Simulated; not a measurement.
Consider ZrVSe₂.

```yaml
crystal:
  lattice:
    - [4.43446, 0.00000, 0.00000]
    - [-2.21723, 3.84036, 0.00000]
    - [0.00000, 0.00000, 8.98030]
  atoms:
    - { symbol: Zr, position: [0.00000, 0.00000, 0.00000] }
    - { symbol: V, position: [0.66667, 0.33333, 0.00000] }
    - { symbol: Se, position: [0.66667, 0.33333, 0.24828] }
    - { symbol: Se, position: [0.66667, 0.33333, 0.75172] }
```

Space group P-6m2; a structure generated by program, which may or may not match a known phase; spin-polarised.

Method: DFT PBE, scalar-relativistic, plane waves, PAW.

What can the converged valence pseudo-density, electron localisation function and spin density tell about the bonding?

V–Se (2.23 Å): ρ at the midpoint is about 0.72 e/Å³; the ELF is about 0.45 at the midpoint.
Zr–V (2.56 Å): ρ is about 0.43 e/Å³ halfway; the ELF is about 0.35 at the midpoint.
Zr–Se (3.39 Å): ρ is about 0.18 e/Å³ halfway; the ELF is about 0.50 at the midpoint.
The largest spin moments sit on V: +0.5 μB in one cell of 4 atoms, with smaller moments on other sites: Zr (up to +0.10 μB): parallel main moments, as they must be, since the calculation's own cell holds one magnetic site. The cell of the calculation (4 atoms) carries 0.7 μB of net spin moment.

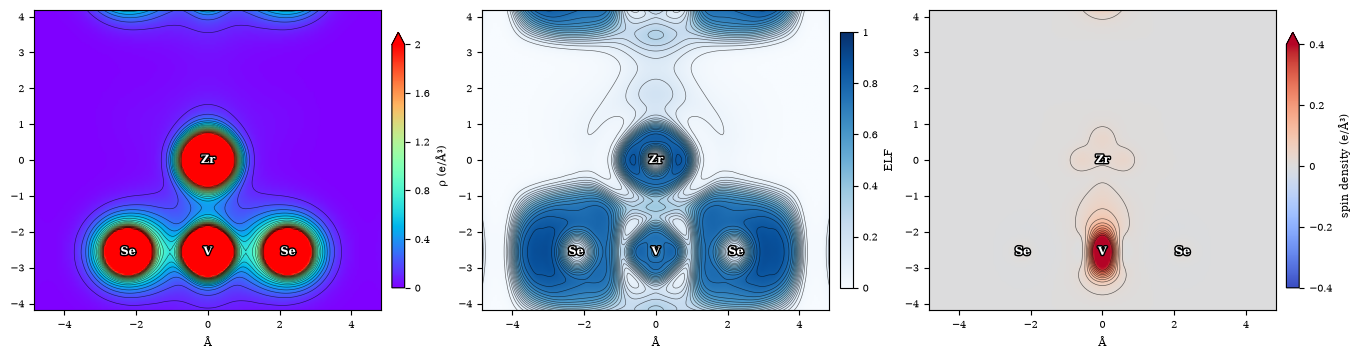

Computed valence pseudo-density, electron localisation function and spin density on the (110) plane of the conventional cell, in this order. 

In a PAW calculation such maps are meaningful between the atoms, not at the nuclei.

Timing: the PBE cell relaxation behind this (4 atoms in its input) took 7.8 min of wall time on one thread of AMD EPYC 9R45 (Zen 5), with a peak memory of 0.92 GiB. Launch command: `dft run input.yaml --threads 1 --pin off --max-ram 2560MiB --backend cpu --events-out ev --progress --plain --runs-dir out`. The host was shared, and the program was a development build.
